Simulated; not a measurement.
# FGeO (doublet): what the fields show

The calculation's input:

```
crystal:
  periodic: [false, false, false]
  atoms:
    - {symbol: F, position_ang: [0.288345, 0.534011, 1.280012]}
    - {symbol: Ge, position_ang: [0.221552, 0.297636, -0.458048]}
    - {symbol: O, position_ang: [-0.422807, -1.217648, -0.895264]}
basis:
  gaussian:
    orbitals: def2-TZVPD
magnetization:
  spin_polarized: true
  initial_magnetization: 1
hamiltonian:
  xc: {name: PBE0}
output: {forces: true, orbitals: {seedname: orbitals}}
```

Command:

```sh
dft run input.yaml --threads 1 --pin off --max-ram 2610MiB --events-out events.jsonl --progress --plain --runs-dir runs
```

Geometry: B3LYP-D3(BJ)/def2-SVP.

All numbers below come from isolated molecule in a Gaussian basis; Kohn-Sham density functional theory, functional PBE0.

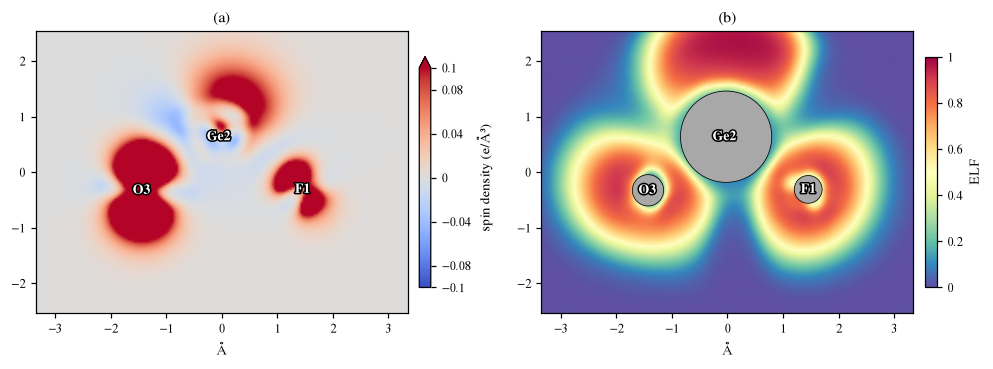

Figure 1. (a) spin density; (b) ELF on the molecular plane. Grey discs cover the atomic cores in the ELF map.

Describe what can be read from this map.

- The plane passes through F, Ge and O nuclei.
- Ge–O (1.70 Å): the ELF peaks at about 0.80 in the valence shell of O, 0.6 Å from its nucleus, and is about 0.30 at the midpoint.
- Ge–F (1.76 Å): the ELF peaks at about 0.80 in the valence shell of F, 0.6 Å from its nucleus, and is about 0.25 at the midpoint.
- The ELF also peaks beside F1 and O3, away from the bonds: non-bonding electrons, paired or unpaired.
- The unpaired spin (1 electron) lies mostly on O3 (about 0.6), Ge2 (about 0.3) and F1 (about 0.1), in electrons by Hirshfeld's partition.

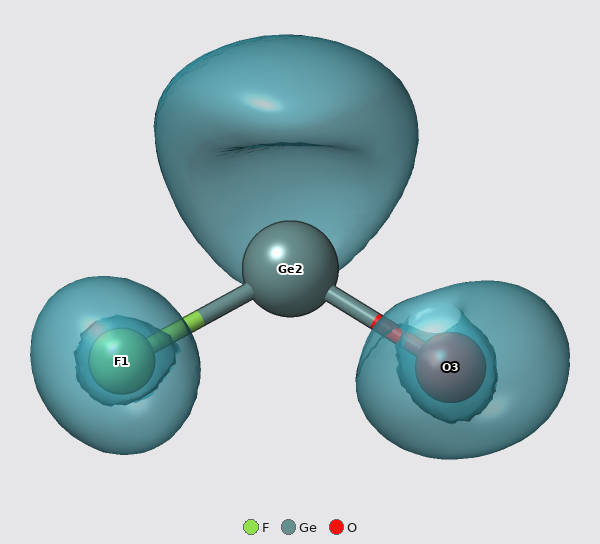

Figure 2. Isosurface of the electron localisation function at 0.75 (cyan), seen at an oblique angle. Only the valence region is drawn (cores and ρ < 0.01 e/Å³ removed).

Describe the localisation domains.

At this value the surface marks out one lobe on Ge, pointing away from the bonds (non-bonding electrons), one region wrapped around F (its valence shell) and one region wrapped around O (its valence shell).

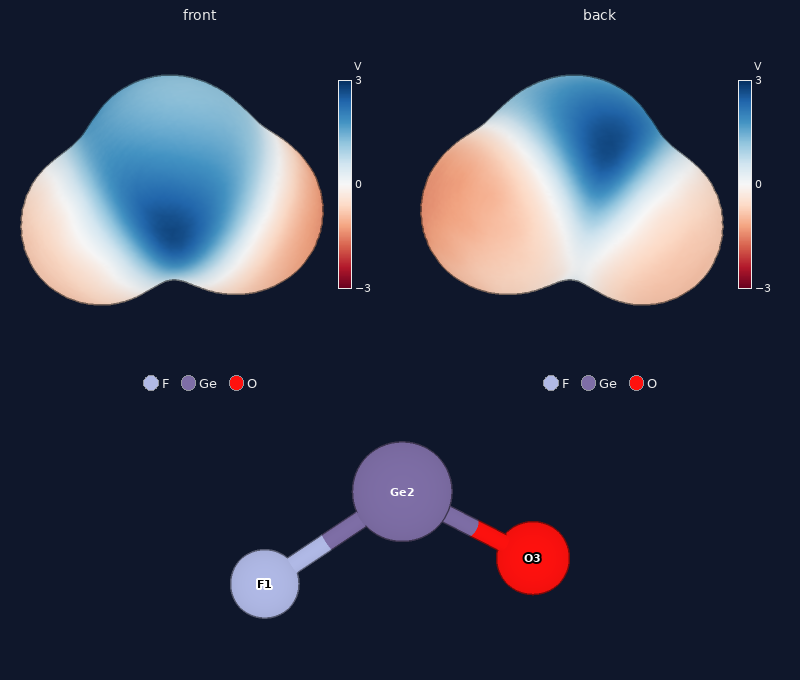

Figure 3. The electrostatic potential painted on the density surface at 0.002 e/bohr³, seen from the front and from behind; red is negative and blue positive. The bare structure is drawn below in the same view.

Which sites attract a positive test charge, and which a negative one?

A positive charge is drawn to the negative regions and a negative charge to the positive ones. The most negative region (about −1.4 V, or −32 kcal/mol for a unit charge) lies over O3, the most positive (about +2.7 V, or +62 kcal/mol for a unit charge) over Ge2. O3 is a likely acceptor of a hydrogen bond.

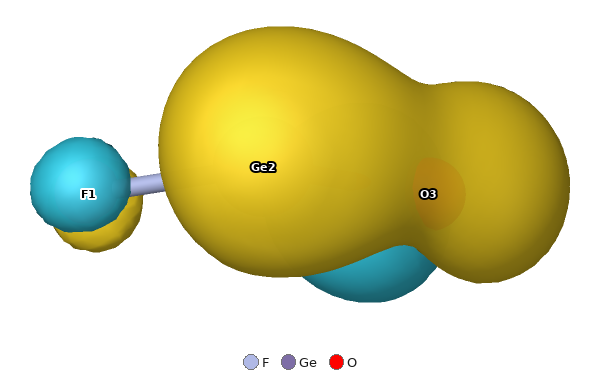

Figure 4. The HOMO (β) at ±0.15 Å⁻³ᐟ² (yellow and cyan are the two phases), seen from one side.

Where does this orbital lie, and at what energy?

Its weight (Hirshfeld) is mainly on O3 (about 60 %) and Ge2 (about 35 %); it is symmetric in the molecular plane (an in-plane orbital: σ, lone-pair or in-plane π type). Its energy is −8.94 eV.

Run time: the run behind this (3 atoms in its input) took 18 s of wall time on one thread of Intel Xeon at 2.5 GHz (Skylake/Cascade Lake). The host was shared, so the time is rough. The program was a development build.
